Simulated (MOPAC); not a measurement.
# Geometry relaxation of SnBN₂H₇O (charge +1) (part 1 of 2)

The run: geometry relaxation of SnBN₂H₇O, charge +1, multiplicity 2. Method and program: PM7, unrestricted, dispersion built in (MOPAC 23.2.5).

The geometry was optimised with PM7.

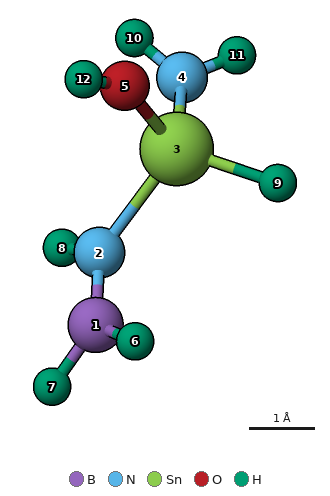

**Figure 1.** The starting structure (ball-and-stick view, seen at an oblique angle; atoms are numbered from 1 in the order of the input). Sticks mark near contacts. Bond lengths as drawn: B–H 1.18 Å, B–N 1.36 Å, H–N 0.99 to 1.01 Å, H–O 0.89 Å, H–Sn 1.72 Å, N–Sn 2.01 to 2.05 Å and O–Sn 1.87 Å.

## Input file (bh7n2osn.mop)
```
PM7 CHARGE=1 DOUBLET GNORM=0.05 CYCLES=300 DISP THREADS=1 AUX(PRECISION=6)
BH7N2OSn, PM7

B     -2.192894 +1    -0.401637 +1     0.429692 +1
N     -1.016365 +1    -0.509165 +1    -0.246127 +1
Sn     0.784986 +1     0.133653 +1     0.501112 +1
N      2.206070 +1    -0.719241 +1    -0.643418 +1
O      0.860077 +1     1.996247 +1     0.331485 +1
H     -2.380274 +1     0.029713 +1     1.516380 +1
H     -3.269750 +1    -0.730980 +1     0.061700 +1
H     -1.006484 +1    -0.911391 +1    -1.173245 +1
H      0.958058 +1    -0.342338 +1     2.145187 +1
H      2.440083 +1    -0.354241 +1    -1.537977 +1
H      2.997311 +1    -1.182908 +1    -0.262924 +1
H      0.480887 +1     2.777425 +1     0.129432 +1
```

Run on 1 thread of Intel Xeon (Granite Rapids), 128 GiB of memory available, shared host.

Run as:
```bash
mopac bh7n2osn.mop
```

## Output
```
MOPAC v23.2.5
PM7 CALCULATION RESULTS

 *  PM7        - The PM7 Hamiltonian to be used
 *  DOUBLET    - SPIN STATE DEFINED AS A DOUBLET
 *
 *
 *
 *                 CHARGE ON SYSTEM = +1
 *
 *
 *
 *  THREADS=1  - MULTI-THREADING NOT USED
 *  CYCLES=    - DO A MAXIMUM OF 300 STEPS
 *  GNORM      - EXIT WHEN GRADIENT NORM DROPS BELOW 0.050
 *  AUX        - OUTPUT AUXILIARY INFORMATION
 *  DISP       - PRINT DISPERSION AND HYDROGEN BOND ENERGIES
PM7 CHARGE=1 DOUBLET GNORM=0.05 CYCLES=300 DISP THREADS=1 AUX(PRECISION=6)
 BH7N2OSn, PM7

   ATOM   CHEMICAL          X               Y               Z
  NUMBER   SYMBOL      (ANGSTROMS)     (ANGSTROMS)     (ANGSTROMS)

     1       B         -2.19289400  *  -0.40163700  *   0.42969200  *
     2       N         -1.01636500  *  -0.50916500  *  -0.24612700  *
     3      Sn          0.78498600  *   0.13365300  *   0.50111200  *
     4       N          2.20607000  *  -0.71924100  *  -0.64341800  *
     5       O          0.86007700  *   1.99624700  *   0.33148500  *
     6       H         -2.38027400  *   0.02971300  *   1.51638000  *
     7       H         -3.26975000  *  -0.73098000  *   0.06170000  *
     8       H         -1.00648400  *  -0.91139100  *  -1.17324500  *
     9       H          0.95805800  *  -0.34233800  *   2.14518700  *
    10       H          2.44008300  *  -0.35424100  *  -1.53797700  *
    11       H          2.99731100  *  -1.18290800  *  -0.26292400  *
    12       H          0.48088700  *   2.77742500  *   0.12943200  *

          CARTESIAN COORDINATES

    NO.       ATOM           X           Y           Z

     1         B         -2.1929     -0.4016      0.4297
     2         N         -1.0164     -0.5092     -0.2461
     3        Sn          0.7850      0.1337      0.5011
     4         N          2.2061     -0.7192     -0.6434
     5         O          0.8601      1.9962      0.3315
     6         H         -2.3803      0.0297      1.5164
     7         H         -3.2698     -0.7310      0.0617
     8         H         -1.0065     -0.9114     -1.1732
     9         H          0.9581     -0.3423      2.1452
    10         H          2.4401     -0.3542     -1.5380
    11         H          2.9973     -1.1829     -0.2629
    12         H          0.4809      2.7774      0.1294

           Empirical Formula: H7 N2 O B Sn  =    12 atoms

      MOLECULAR POINT GROUP   :   C1

 DOUBLET STATE CALCULATION

          UHF CALCULATION, NO. OF ALPHA ELECTRONS =   15
                           NO. OF BETA  ELECTRONS =   14

          Geometry optimization using EF

          DIAGONAL MATRIX USED AS START HESSIAN
```

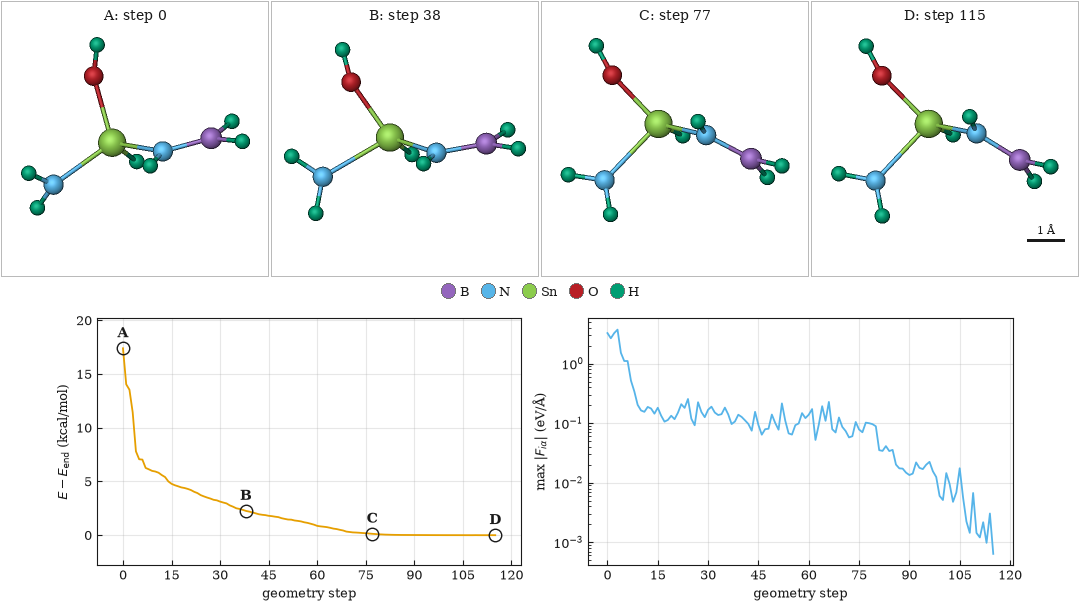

**Figure 2.** Frames of the relaxation (ball-and-stick view, seen at a tilt) above the curves, on which the letters mark them (steps are counted from 0).

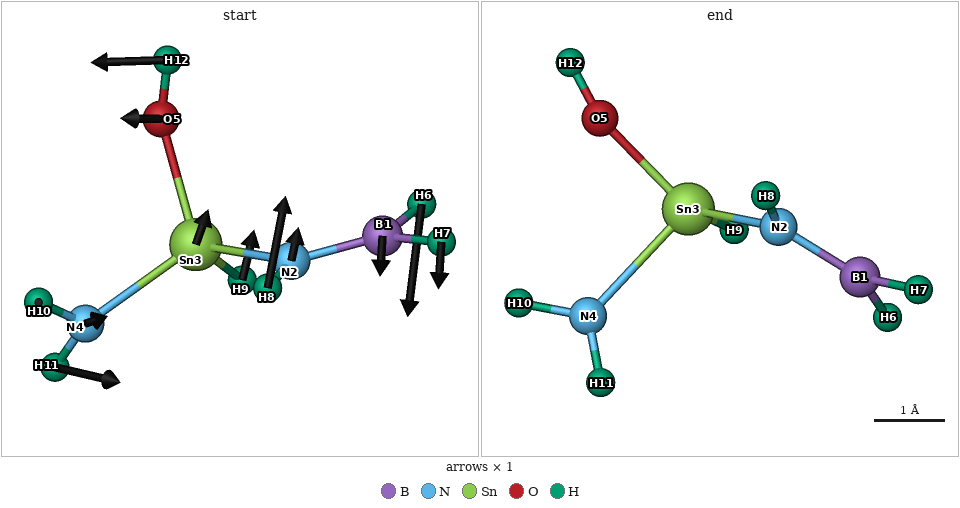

**Figure 3.** Before (left) and after (right) the relaxation, at one scale (ball-and-stick view, seen at a tilt). The black arrows give the displacements, at true length. The atom that moves furthest after the best rigid fit is H6 (1.64 Å). Largest moves by element: H 1.64 Å, O 0.65 Å, B 0.59 Å, Sn 0.54 Å, N 0.50 Å. Among the contacts that change: Sn3–N4 2.014 → 2.135 Å, N2–Sn3 2.053 → 2.008 Å, Sn3–O5 1.872 → 1.827 Å, B1–N2 1.361 → 1.384 Å. Among the angles that change: N4–Sn3–O5 110.0° → 91.7°, Sn3–O5–H12 151.1° → 162.1°, N2–Sn3–O5 108.3° → 118.0°. Over 115 geometry steps the energy falls by 17.4 kcal/mol. The largest force component goes from 3.3 to 0.00064 eV/Å. (Atoms are counted from 1 in the order of the input.)

```
 CYCLE:     1 TIME:   0.004 TIME LEFT:  2.00D  GRAD.:   116.375 HEAT:  133.5376
 CYCLE:     2 TIME:   0.004 TIME LEFT:  2.00D  GRAD.:   131.197 HEAT:  130.1848
 CYCLE:     3 TIME:   0.000 TIME LEFT:  2.00D  GRAD.:   126.647 HEAT:  129.6802
 CYCLE:     4 TIME:   0.004 TIME LEFT:  2.00D  GRAD.:   119.645 HEAT:  127.5792
 CYCLE:     5 TIME:   0.000 TIME LEFT:  2.00D  GRAD.:    61.533 HEAT:  123.9452
 CYCLE:     6 TIME:   0.004 TIME LEFT:  2.00D  GRAD.:    49.322 HEAT:  123.2085
 CYCLE:     7 TIME:   0.000 TIME LEFT:  2.00D  GRAD.:    48.213 HEAT:  123.1750
 CYCLE:     8 TIME:   0.004 TIME LEFT:  2.00D  GRAD.:    20.114 HEAT:  122.4010
 CYCLE:     9 TIME:   0.000 TIME LEFT:  2.00D  GRAD.:    17.897 HEAT:  122.2695
 CYCLE:    10 TIME:   0.000 TIME LEFT:  2.00D  GRAD.:     9.906 HEAT:  122.1249
[... 96 lines of further cycles ...]
 CYCLE:   107 TIME:   0.004 TIME LEFT:  2.00D  GRAD.:     0.300 HEAT:  116.1393
 CYCLE:   108 TIME:   0.000 TIME LEFT:  2.00D  GRAD.:     0.141 HEAT:  116.1390
 CYCLE:   109 TIME:   0.000 TIME LEFT:  2.00D  GRAD.:     0.101 HEAT:  116.1389
 CYCLE:   110 TIME:   0.004 TIME LEFT:  2.00D  GRAD.:     0.445 HEAT:  116.1429
 CYCLE:   111 TIME:   0.000 TIME LEFT:  2.00D  GRAD.:     0.072 HEAT:  116.1389
 CYCLE:   112 TIME:   0.004 TIME LEFT:  2.00D  GRAD.:     0.067 HEAT:  116.1389
 CYCLE:   113 TIME:   0.000 TIME LEFT:  2.00D  GRAD.:     0.137 HEAT:  116.1389
 CYCLE:   114 TIME:   0.000 TIME LEFT:  2.00D  GRAD.:     0.061 HEAT:  116.1388
 CYCLE:   115 TIME:   0.004 TIME LEFT:  2.00D  GRAD.:     0.168 HEAT:  116.1391
 CYCLE:   116 TIME:   0.000 TIME LEFT:  2.00D  GRAD.:     0.046 HEAT:  116.1388

     GRADIENT =  0.04650 IS LESS THAN CUTOFF =  0.05000

 -------------------------------------------------------------------------------
 PM7 CHARGE=1 DOUBLET GNORM=0.05 CYCLES=300 DISP THREADS=1 AUX(PRECISION=6)
 BH7N2OSn, PM7

     GEOMETRY OPTIMISED USING EIGENVECTOR FOLLOWING (EF).
     SCF FIELD WAS ACHIEVED

                              PM7 CALCULATION

          FINAL HEAT OF FORMATION =        116.13886 KCAL/MOL =     485.92500 KJ/MOL

          TOTAL ENERGY            =     -20794.96890 KCAL/MOL = ELECTRONIC ENERGY + CORE-CORE REPULSION
          ENERGY OF ATOMS         =      20912.08413 KCAL/MOL
                              SUM =        117.11523 KCAL/MOL
          DISPERSION ENERGY       =         -0.97637 KCAL/MOL
                              SUM =        116.13886 KCAL/MOL = FINAL HEAT OF FORMATION

          TOTAL ENERGY            =       -901.75520 EV
          ELECTRONIC ENERGY       =      -2796.69124 EV
          CORE-CORE REPULSION     =       1894.93604 EV
          COSMO AREA              =        139.48 SQUARE ANGSTROMS
          COSMO VOLUME            =        129.98 CUBIC ANGSTROMS

          GRADIENT NORM           =          0.04650          =       0.01342 PER ATOM
          IONIZATION POTENTIAL    =         13.794737 EV
          ALPHA SOMO LUMO (EV)    =        -13.800 -3.945
          BETA  SOMO LUMO (EV)    =        -13.795 -6.793
          NO. OF ALPHA ELECTRONS  =         15
          NO. OF BETA  ELECTRONS  =         14
          MOLECULAR WEIGHT        =        180.5681         POINT GROUP:  C1

          MOLECULAR DIMENSIONS (Angstroms)

            Atom       Atom       Distance
            H    12    H     7     6.30448
            H     8    H    11     3.85511
            H    10    H     9     3.25208

          SCF CALCULATIONS        =        123

          WALL-CLOCK TIME         =      0.219 SECONDS
          COMPUTATION TIME        =      0.199 SECONDS

   ATOM   CHEMICAL          X               Y               Z
  NUMBER   SYMBOL      (ANGSTROMS)     (ANGSTROMS)     (ANGSTROMS)

     1       B         -1.96153697  *  -1.10024904  *   0.40225428  *
     2       N         -1.15316307  *  -0.17388052  *  -0.23257794  *
     3      Sn          0.58522998  *   0.42438272  *   0.57406700  *
     4       N          2.01204670  *  -0.81432304  *  -0.42094828  *
     5       O          1.36011106  *   1.94046702  *  -0.08828057  *
     6       H         -1.77901210  *  -1.68806161  *   1.41129842  *
     7       H         -3.01506159  *  -1.49297247  *   0.02280625  *
     8       H         -1.46883643  *   0.24772297  *  -1.10053849  *
     9       H          0.74933367  *   0.09952298  *   2.26873017  *
    10       H          2.86463377  *  -0.43045588  *  -0.80733791  *
    11       H          1.93258397  *  -1.80001588  *  -0.61247582  *
    12       H          1.58721293  *   2.80934007  *  -0.21316586  *

                             CARTESIAN COORDINATES

   1    B       -1.961536971    -1.100249038     0.402254285
   2    N       -1.153163067    -0.173880521    -0.232577936
   3   Sn        0.585229981     0.424382719     0.574067001
   4    N        2.012046699    -0.814323038    -0.420948283
   5    O        1.360111060     1.940467024    -0.088280574
   6    H       -1.779012103    -1.688061606     1.411298419
   7    H       -3.015061587    -1.492972472     0.022806245
   8    H       -1.468836433     0.247722966    -1.100538494
   9    H        0.749333670     0.099522980     2.268730167
  10    H        2.864633766    -0.430455882    -0.807337914
  11    H        1.932583966    -1.800015884    -0.612475823
  12    H        1.587212929     2.809340074    -0.213165861

           Empirical Formula: H7 N2 O B Sn  =    12 atoms

      MOLECULAR POINT GROUP   :   C1

          ALPHA EIGENVALUES
 -41.37709 -38.24782 -31.76227 -23.61806 -22.43048 -21.30266 -20.58222 -19.86469
 -18.80529 -18.10592 -17.23269 -16.80398 -16.26716 -14.70543 -13.79984  -3.94526
  -3.15702  -2.67061  -1.94777  -1.20232  -0.54004   0.17843   0.52001   0.89506
   2.62231   3.14026   4.04192

           BETA EIGENVALUES
 -38.91590 -38.22372 -31.76688 -23.15959 -22.19548 -20.83971 -20.20829 -19.38456
 -18.33919 -17.21357 -16.74200 -16.30188 -14.66067 -13.79474  -6.79336  -3.69311
  -3.13611  -2.60462  -1.99131  -1.06870  -0.23666   0.48931   0.60353   0.90260
   2.62921   3.13490   4.04397

              NET ATOMIC CHARGES AND DIPOLE CONTRIBUTIONS
```
